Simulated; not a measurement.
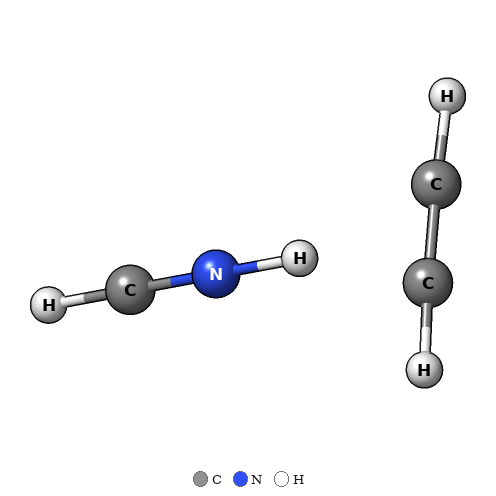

The species has charge +1 and is a spin singlet. The geometry was computed by an optimisation with PBE0-D4/def2-TZVP. No frequency run is at hand to confirm it as a minimum. Level of theory: RKS PBE-D4/def2-TZVPP.

Q: Give the dispersion correction at this level.

A: −8.2 kJ/mol.

Timing: the PBE-D4/def2-TZVPP run behind this (8 atoms in its input) took 1.6 s (wall time) on 2 threads of Arm Neoverse V2. The host was shared with other jobs. The program was a development build.
